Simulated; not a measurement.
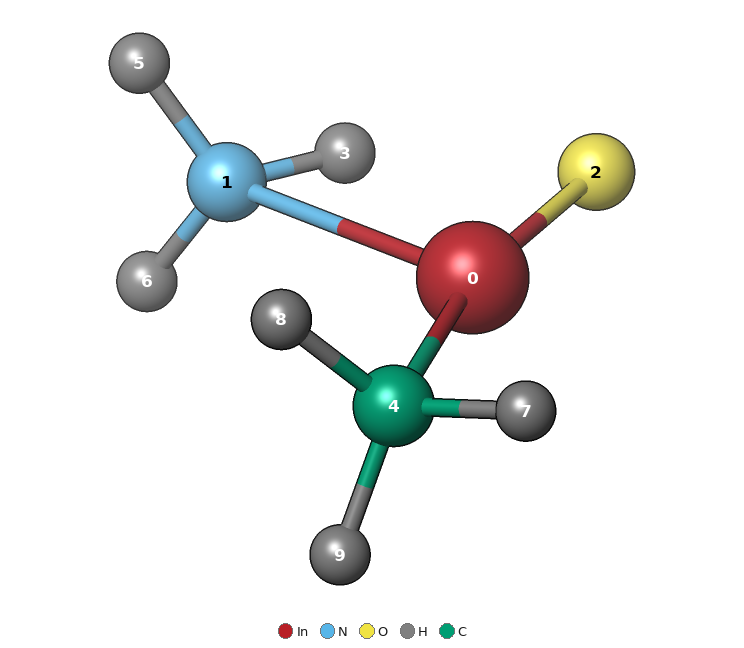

The picture shows the input geometry. Atoms are numbered from 0, in the order of the input.

The calculation was set up as follows.

```yaml
crystal:
  periodic: [false, false, false]
  atoms:
    - {symbol: In, position_ang: [-0.480084, -0.305177, -0.641512]}
    - {symbol: N, position_ang: [1.435677, -1.086102, 0.503157]}
    - {symbol: O, position_ang: [0.000950, -1.945102, -1.378352]}
    - {symbol: H, position_ang: [1.212042, -1.696643, -0.122060]}
    - {symbol: C, position_ang: [-1.357333, 1.544520, -0.108746]}
    - {symbol: H, position_ang: [1.391902, -1.433802, 1.457263]}
    - {symbol: H, position_ang: [2.351383, -0.665782, 0.376087]}
    - {symbol: H, position_ang: [-2.320663, 1.609479, -0.616147]}
    - {symbol: H, position_ang: [-1.509213, 1.610915, 0.967381]}
    - {symbol: H, position_ang: [-0.724562, 2.367494, -0.437071]}
basis:
  gaussian: {orbitals: def2-TZVP}
hamiltonian: {xc: pbe0, dispersion: d4}
relax: {f_tol: 0.005, max_steps: 200}
```

It was started with:

```sh
dft run in.yaml --threads 4 --pin off --events-out ev --progress --plain --max-ram 9574MiB
```

What the program printed (its end):

```
mean field -9841.79560997 eV, -361.6793176576 hartree, gradient 1.2e-5 eV, S^2 0.000000; 1 other end points of the search recorded, 0 dependent functions left out
the calculation of the forces begins
reference -9841.79565989 eV, -361.6793194923 hartree; 24, 24 occupied and 155, 155 virtual orbitals, 1231 factors
Total energy: -9841.93641645 eV, -361.6844922005 hartree
Atom 0 at    -0.641311    -0.403586    -0.796026 Å, force    -0.000295     0.000569    -0.000836 eV/Å
Atom 1 at     1.418431    -0.940765     0.544500 Å, force    -0.001149     0.000098    -0.000595 eV/Å
Atom 2 at    -0.237913    -2.043834    -1.552804 Å, force     0.000227     0.000160     0.000898 eV/Å
Atom 3 at     1.359825    -1.770436    -0.054535 Å, force     0.000783    -0.000836    -0.000173 eV/Å
Atom 4 at    -1.313851     1.472305    -0.105397 Å, force    -0.000284    -0.000495     0.000008 eV/Å
Atom 5 at     1.380673    -1.230555     1.514542 Å, force     0.000221    -0.000157     0.000421 eV/Å
Atom 6 at     2.308787    -0.483187     0.388711 Å, force     0.000332     0.000218    -0.000097 eV/Å
Atom 7 at    -2.223221     1.771406    -0.625420 Å, force     0.000024    -0.000016    -0.000190 eV/Å
Atom 8 at    -1.513736     1.410097     0.964738 Å, force    -0.000239     0.000282     0.000361 eV/Å
Atom 9 at    -0.537586     2.218354    -0.278308 Å, force     0.000380     0.000176     0.000203 eV/Å
Dipole moment:     0.269903     0.857009     0.791441 e Å
```

Timing: a run of the PBE0-D4/def2-TZVP calculation behind this (10 atoms in its input) took 49 s of wall time on 4 threads of Arm Neoverse V1. The host was shared with other jobs. The program was a development build.
